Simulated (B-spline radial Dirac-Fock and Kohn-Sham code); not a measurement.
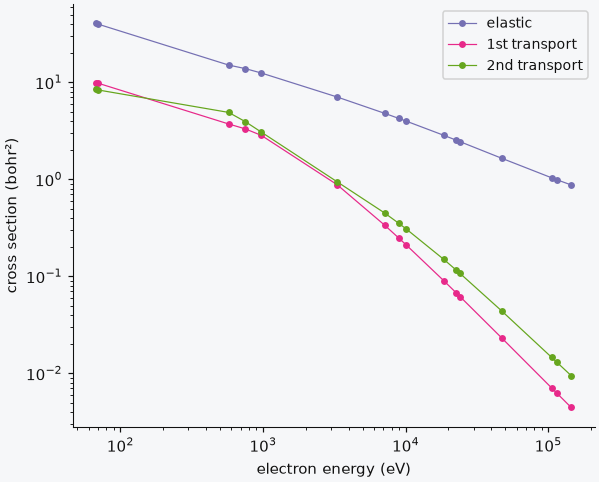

Integrated elastic and transport cross sections for electrons against energy. The figure is for neutral einsteinium. Level of theory: Dirac partial waves in the static Dirac–Fock field with Furness–McCarthy exchange, no polarisation or absorption; calculated with a radial B-spline solver.

> What are the elastic and first transport cross sections at 145 keV?

0.876 and 0.00445 bohr².

> Why does the transport cross section fall faster?

It weights each event by 1 − cos θ, and fast electrons are deflected by small angles: at 145 keV it is 200 times smaller than the elastic one.
